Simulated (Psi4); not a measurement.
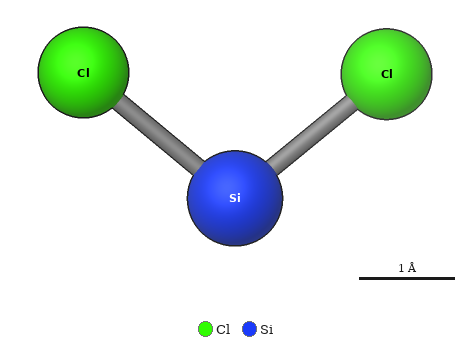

The structure (ball-and-stick view, seen at a tilt). Bond lengths as drawn: Cl–Si 2.08 Å.

Single-point calculation of SiCl2

The run: single-point calculation of SiCl2, multiplicity 3. Method and program: BLYP/cc-pVTZ, UKS (Psi4 1.11).

The geometry is that of the parent species in another charge or spin state. The geometry comes from this level: PBE0-D4/def2-TZVP.

**The input (input.json)**
```
{
  "schema_name": "qcschema_input",
  "schema_version": 1,
  "molecule": {
    "schema_name": "qcschema_molecule",
    "schema_version": 2,
    "symbols": ["Cl", "Si", "Cl"],
    "geometry": [0.55520154, 3.03074276, 0.63872743, -1.45527809, -0.01965315, -0.79746442, 0.90007655, -3.01108961, 0.15873699],
    "molecular_charge": 0,
    "molecular_multiplicity": 3,
    "fix_symmetry": "c1"
  },
  "driver": "energy",
  "model": {
    "method": "blyp",
    "basis": "cc-pVTZ"
  },
  "keywords": {
    "reference": "uks",
    "puream": true,
    "e_convergence": 1e-09,
    "d_convergence": 1e-08,
    "scf_type": "pk",
    "dft_radial_points": 99,
    "dft_spherical_points": 590,
    "maxiter": 200,
    "scf_properties": ["QUADRUPOLE", "MULLIKEN_CHARGES", "LOWDIN_CHARGES"]
  }
}
```

Machine: 1 thread of Intel Xeon @ 2.50GHz (Skylake/Cascade Lake), 64 GiB of memory available, shared host.

Launch command:
```bash
psi4 --qcschema input.json -n 1 --memory 1600MB
```

**Log**
```
Psi4 1.11 release

  ==> Input QCSchema <==

--------------------------------------------------------------------------
{'id': None,
 'molecule': {'extras': {},
              'fix_com': False,
              'fix_orientation': False,
              'fix_symmetry': 'c1',
              'geometry': [0.55520154, 3.03074276, 0.63872743, -1.45527809, -0.01965315, -0.79746442, 0.90007655,
                           -3.01108961, 0.15873699],
              'molecular_charge': 0.0,
              'molecular_multiplicity': 3.0,
              'name': 'Cl2Si',
              'provenance': {'creator': 'QCElemental',
                             'routine': 'qcelemental.molparse.from_schema',
                             'version': '0.51.2'},
              'schema_name': 'qcschema_molecule',
              'schema_version': 3,
              'symbols': ['Cl', 'Si', 'Cl'],
              'validated': True},
 'provenance': {'creator': 'QCElemental', 'routine': 'qcelemental.models.v1.results', 'version': '0.51.2'},
 'schema_name': 'qcschema_atomic_input',
 'schema_version': 2,
 'specification': {'driver': 'energy',
                   'extras': {},
                   'keywords': {'d_convergence': 1e-08,
                                'dft_radial_points': 99,
                                'dft_spherical_points': 590,
                                'e_convergence': 1e-09,
                                'maxiter': 200,
                                'puream': True,
                                'reference': 'uks',
                                'scf_properties': ['QUADRUPOLE', 'MULLIKEN_CHARGES', 'LOWDIN_CHARGES'],
                                'scf_type': 'pk'},
                   'model': {'basis': 'cc-pVTZ', 'method': 'blyp'},
                   'program': '',
                   'protocols': {'error_correction': {'default_policy': True, 'policies': None},
                                 'native_files': 'none',
                                 'schema_name': 'qcschema_atomic_protocols',
                                 'stdout': True,
                                 'wavefunction': 'none'},
                   'schema_name': 'qcschema_atomic_specification'}}
--------------------------------------------------------------------------

   => Loading Basis Set <=

    Name: CC-PVTZ
    Role: ORBITAL
    Keyword: BASIS

         ---------------------------------------------------------
                                   SCF
                              UKS Reference
                        1 Threads,   1525 MiB Core
         ---------------------------------------------------------

  ==> Geometry <==

    Molecular point group: c1
    Full point group: Cs

    Geometry (in Bohr), charge = 0, multiplicity = 3:

       Center              X                  Y                   Z               Mass
    ------------   -----------------  -----------------  -----------------  -----------------
         CL           0.675000387960     3.043582978718    -0.000000000000    34.968852682000
         SI          -1.777950548806    -0.021155555352     0.000000000000    27.976926534650
         CL           0.747453826896    -3.026657418612    -0.000000000000    34.968852682000

  Running in c1 symmetry.

  Rotational constants: A =      0.48614  B =      0.09343  C =      0.07837 [cm^-1]
  Rotational constants: A =  14573.97018  B =   2800.85030  C =   2349.34852 [MHz]
  Nuclear repulsion =  168.862006363829693

  Charge       = 0
  Multiplicity = 3
  Electrons    = 48
  Nalpha       = 25
  Nbeta        = 23

  ==> Algorithm <==

  SCF Algorithm Type is PK.
  DIIS enabled.
  MOM disabled.
  Fractional occupation disabled.
  Guess Type is SAD.
  Energy threshold   = 1.00e-09
  Density threshold  = 1.00e-08
  Integral threshold = 1.00e-12

  ==> Primary Basis <==

  Basis Set: CC-PVTZ
    Blend: CC-PVTZ
    Number of shells: 36
    Number of basis functions: 102
    Number of Cartesian functions: 117
    Spherical Harmonics?: true
    Max angular momentum: 3

  ==> DFT Potential <==

   => LibXC <=

    Version 7.1.2

   => Composite Functional: BLYP <=

    BLYP GGA Exchange-Correlation Functional

    Deriv               =              1
    GGA                 =           TRUE
    Meta                =          FALSE

    Exchange Hybrid     =          FALSE
    MP2 Hybrid          =          FALSE

   => Exchange Functionals <=

    1.0000     XC_GGA_X_B88

   => Correlation Functionals <=

    1.0000     XC_GGA_C_LYP

   => LibXC Density Thresholds  <==

    XC_GGA_C_LYP:  1.00E-14
    XC_GGA_X_B88:  1.00E-15

   => Molecular Quadrature <=

    Radial Scheme          =       TREUTLER
    Pruning Scheme         =           NONE
    Nuclear Scheme         =       TREUTLER

    Blocking Scheme        =         OCTREE
    BS radius alpha        =              1
    Pruning alpha          =              1
    Radial Points          =             99
    Spherical Points       =            590
    Total Points           =         163203
    Total Blocks           =           1311
    Max Points             =            256
    Max Functions          =            102
    Weights Tolerance      =       1.00E-15

  ==> Integral Setup <==

  Using in-core PK algorithm.
   Calculation information:
      Number of atoms:                   3
      Number of AO shells:              36
      Number of primitives:            180
      Number of atomic orbitals:       117
      Number of basis functions:       102

      Integral cutoff                 1.00e-12
      Number of threads:                 1

  Performing in-core PK
  Using 27599262 doubles for integral storage.
  We computed 219232 shell quartets total.
  Whereas there are 222111 unique shell quartets.

  ==> DiskJK: Disk-Based J/K Matrices <==

    J tasked:                  Yes
    K tasked:                   No
    wK tasked:                  No
    Memory [MiB]:              825
    Schwarz Cutoff:          1E-12

  Cached 50.0% of DFT collocation blocks in 0.203 [GiB].

  Minimum eigenvalue in the overlap matrix is 4.7742136172E-03.
  Reciprocal condition number of the overlap matrix is 1.2134804038E-03.
    Using symmetric orthogonalization.

  ==> Pre-Iterations <==

  SCF Guess: Superposition of Atomic Densities via on-the-fly atomic UHF (no occupation information).

   -------------------------
    Irrep   Nso     Nmo
   -------------------------
     A        102     102
   -------------------------
    Total     102     102
   -------------------------

  ==> Iterations <==

                        Total Energy        Delta E     RMS |[F,P]|

   @UKS iter SAD: -1209.82231503997627   -1.20982e+03   0.00000e+00
   @UKS iter   1: -1209.84285748913157   -2.05424e-02   4.18872e-03 DIIS/ADIIS
   @UKS iter   2: -1209.82608147365841    1.67760e-02   4.25704e-03 DIIS/ADIIS
   @UKS iter   3: -1209.91708376321822   -9.10023e-02   5.67432e-04 DIIS/ADIIS
   @UKS iter   4: -1209.91887880788067   -1.79504e-03   8.04107e-05 DIIS
   @UKS iter   5: -1209.91888297743844   -4.16956e-06   8.43295e-05 DIIS
   @UKS iter   6: -1209.91892849366354   -4.55162e-05   2.30933e-05 DIIS
   @UKS iter   7: -1209.91893160803738   -3.11437e-06   5.08292e-06 DIIS
   @UKS iter   8: -1209.91893177975658   -1.71719e-07   5.65171e-07 DIIS
   @UKS iter   9: -1209.91893178232067   -2.56409e-09   2.57944e-07 DIIS
   @UKS iter  10: -1209.91893178293435   -6.13682e-10   4.09398e-08 DIIS
   @UKS iter  11: -1209.91893178294845   -1.40972e-11   2.46248e-08 DIIS
   @UKS iter  12: -1209.91893178295140   -2.95586e-12   5.82150e-09 DIIS
  Energy and wave function converged.

  ==> Post-Iterations <==

   Electrons on quadrature grid:
      Nalpha   =   24.9999995190 ; deviation = -4.810e-07
      Nbeta    =   22.9999994847 ; deviation = -5.153e-07
      Ntotal   =   47.9999990037 ; deviation = -9.963e-07

   @Spin Contamination Metric:   2.260505909E-03
   @S^2 Expected:                2.000000000E+00
   @S^2 Observed:                2.002260506E+00
   @S   Expected:                1.000000000E+00
   @S   Observed:                1.000000000E+00

    Orbital Energies [Eh]
    ---------------------

    Alpha Occupied:

       1A   -100.781881     2A   -100.781874     3A    -65.574450
       4A     -9.197676     5A     -9.197668     6A     -7.029702
       7A     -7.029695     8A     -7.021618     9A     -7.021611
      10A     -7.021435    11A     -7.021428    12A     -5.131507
      13A     -3.552610    14A     -3.551225    15A     -3.549500
      16A     -0.779650    17A     -0.756196    18A     -0.472481
      19A     -0.377045    20A     -0.338028    21A     -0.328995
      22A     -0.301118    23A     -0.287900    24A     -0.274115
      25A     -0.148651

    Alpha Virtual:

      26A     -0.044301    27A     -0.026671    28A      0.100317
      29A      0.143300    30A      0.146027    31A      0.152488
      32A      0.158725    33A      0.178234    34A      0.200591
      35A      0.200679    36A      0.211229    37A      0.300590
      38A      0.316435    39A      0.323670    40A      0.327241
      41A      0.331289    42A      0.379277    43A      0.394129
      44A      0.420417    45A      0.440332    46A      0.462652
      47A      0.484677    48A      0.535964    49A      0.556020
      50A      0.571284    51A      0.577448    52A      0.636075
      53A      0.864338    54A      0.878403    55A      0.878405
      56A      0.882059    57A      0.911019    58A      0.948047
      59A      0.964454    60A      1.043492    61A      1.055892
      62A      1.078411    63A      1.110967    64A      1.176767
      65A      1.203113    66A      1.211772    67A      1.805440
      68A      1.815491    69A      1.822314    70A      1.824419
      71A      1.844328    72A      1.875203    73A      1.878072
      74A      1.885060    75A      1.889025    76A      1.910509
      77A      1.923588    78A      1.959411    79A      1.990399
      80A      1.994472    81A      1.994704    82A      1.996063
      83A      1.997998    84A      2.023465    85A      2.038067
      86A      2.077845    87A      2.113056    88A      2.116118
      89A      2.136772    90A      2.138061    91A      2.151530
      92A      2.194947    93A      2.298582    94A      2.360934
      95A      2.382615    96A      2.411303    97A      2.433047
      98A      2.554372    99A      3.202446   100A      3.608407
     101A      4.734535   102A      4.807055

    Beta Occupied:

       1A   -100.780247     2A   -100.780241     3A    -65.568958
       4A     -9.196124     5A     -9.196116     6A     -7.026540
       7A     -7.026533     8A     -7.020380     9A     -7.020373
      10A     -7.019415    11A     -7.019408    12A     -5.125272
      13A     -3.546861    14A     -3.545476    15A     -3.538312
      16A     -0.770575    17A     -0.747266    18A     -0.449418
      19A     -0.365176    20A     -0.327381    21A     -0.317488
      22A     -0.293872    23A     -0.283708

    Beta Virtual:

      24A     -0.221249    25A     -0.088003    26A     -0.019363
      27A     -0.000501    28A      0.110227    29A      0.158384
      30A      0.162134    31A      0.177997    32A      0.185789
      33A      0.208676    34A      0.208739    35A      0.230961
      36A      0.246115    37A      0.303554    38A      0.319592
      39A      0.335985    40A      0.337558    41A      0.337690
      42A      0.388152    43A      0.405380    44A      0.425290
      45A      0.463640    46A      0.484574    47A      0.494880
      48A      0.562409    49A      0.583394    50A      0.586683
      51A      0.589606    52A      0.661713    53A      0.878938
      54A      0.888474    55A      0.915311    56A      0.925747
      57A      0.945075    58A      0.995086    59A      0.995106
      60A      1.076952    61A      1.102945    62A      1.115355
      63A      1.171860    64A      1.222797    65A      1.229433
      66A      1.242349    67A      1.811292    68A      1.823359
      69A      1.829360    70A      1.831408    71A      1.871365
      72A      1.886751    73A      1.887475    74A      1.894468
      75A      1.899597    76A      1.932078    77A      1.940407
      78A      1.977190    79A      1.998189    80A      2.001979
      81A      2.002305    82A      2.003747    83A      2.004592
      84A      2.034152    85A      2.048176    86A      2.087224
      87A      2.121949    88A      2.129420    89A      2.143033
      90A      2.144889    91A      2.157268    92A      2.199952
      93A      2.307477    94A      2.376390    95A      2.401334
      96A      2.419390    97A      2.451258    98A      2.566060
      99A      3.214069   100A      3.621307   101A      4.738738
     102A      4.811857

    Final Occupation by Irrep:
              A
    DOCC [    23 ]
    SOCC [     2 ]
    NA   [    25 ]
    NB   [    23 ]

  @UKS Final Energy: -1209.91893178295140

   => Energetics <=

    Nuclear Repulsion Energy =            168.8620063638296926
    One-Electron Energy =               -2007.9998238785224203
    Two-Electron Energy =                 706.5705306621234740
    DFT Exchange-Correlation Energy =     -77.3516449303822355
    Empirical Dispersion Energy =           0.0000000000000000
    VV10 Nonlocal Energy =                  0.0000000000000000
    Total Energy =                      -1209.9189317829514039

  UHF NO Occupations:
  HONO-2 :   23  A 1.9993937
  HONO-1 :   24  A 1.0000000
  HONO-0 :   25  A 1.0000000
  LUNO+0 :   26  A 0.0006063
  LUNO+1 :   27  A 0.0001987
  LUNO+2 :   28  A 0.0001402
  LUNO+3 :   29  A 0.0000970

Computation Completed

Properties will be evaluated at   0.000000,   0.000000,   0.000000 [a0]

Properties computed using the SCF density matrix

 Multipole Moments:

 ------------------------------------------------------------------------------------
     Multipole            Electronic (a.u.)      Nuclear  (a.u.)        Total (a.u.)
 ------------------------------------------------------------------------------------

 L = 1.  Multiply by 2.5417464519 to convert [e a0] to [Debye]
 Dipole X            :          0.2965260           -0.7095860           -0.4130600
 Dipole Y            :          0.0036261           -0.0084433           -0.0048172
 Dipole Z            :         -0.0000000            0.0000000           -0.0000000
 Magnitude           :                                                    0.4130881

 L = 2.  Multiply by 1.3450342976 to convert [e a0^2] to [Debye ang]
 Quadrupole XX       :        -87.6465487           61.4988309          -26.1477179
 Quadrupole XY       :          3.0413400           -3.0071492            0.0341908
 Quadrupole XZ       :         -0.0000000           -0.0000000           -0.0000000
 Quadrupole YY       :       -342.2289966          313.2151579          -29.0138387
 Quadrupole YZ       :         -0.0000000           -0.0000000           -0.0000000
 Quadrupole ZZ       :        -29.2881823            0.0000000          -29.2881823
 Traceless XX        :         65.4080272          -63.4058321            2.0021951
 Traceless YY        :       -189.1744207          188.3104950           -0.8639257
 Traceless ZZ        :        123.7663936         -124.9046629           -1.1382694

 ------------------------------------------------------------------------------------
  Mulliken Charges: (a.u.)
   Center  Symbol    Alpha    Beta     Spin     Total
       1    CL     8.67690  8.46261  0.21429 -0.13951
       2    SI     7.64618  6.07477  1.57141  0.27906
       3    CL     8.67693  8.46262  0.21430 -0.13955

   Total alpha = 25.00000, Total beta = 23.00000, Total charge = -0.00000

  Lowdin Charges: (a.u.)
   Center  Symbol    Alpha    Beta     Spin     Total
       1    CL     8.52100  8.28854  0.23246  0.19046
       2    SI     7.95796  6.42289  1.53507 -0.38085
       3    CL     8.52104  8.28857  0.23247  0.19039

  Total alpha = 25.00000, Total beta = 23.00000, Total charge = -0.00000

	total time  =         67 seconds =       1.12 minutes

    Psi4 run time: 0:01:06.73
```

**File result.json**
```
{
 "driver": "energy",
 "model": {
  "method": "blyp",
  "basis": "cc-pVTZ"
 },
 "success": true,
 "return_result": -1209.9189317829514,
 "properties": {
  "calcinfo_nbasis": 102,
  "calcinfo_nmo": 102,
  "calcinfo_nalpha": 25,
  "calcinfo_nbeta": 23,
  "calcinfo_natom": 3,
  "nuclear_repulsion_energy": 168.8620063638297,
  "return_energy": -1209.9189317829514,
  "scf_one_electron_energy": -2007.9998238785224,
  "scf_two_electron_energy": 706.5705306621235,
  "scf_xc_energy": -77.35164493038224,
  "scf_dipole_moment": [-0.4130600438359331, -0.0048171799705923335, -1.7052978718382154e-14],
  "scf_total_energy": -1209.9189317829514,
  "scf_iterations": 12
 }
}
```

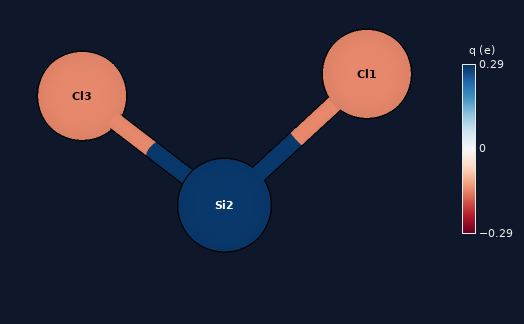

Mulliken charges, as the colour of each atom (ball-and-stick view, seen at a tilt; atoms are numbered from 1 in the order of the input). By element: Cl −0.14 and Si +0.28 e.

**Summary**

| quantity | value |
| --- | --- |
| outcome | converged |
| total energy | −1209.918932 hartree |
| basis functions | 102 |
| ⟨S²⟩ | 2.002 |
| dipole moment | 1.05 D |
| wall time | 69 s |
| peak memory | 0.83 GiB |
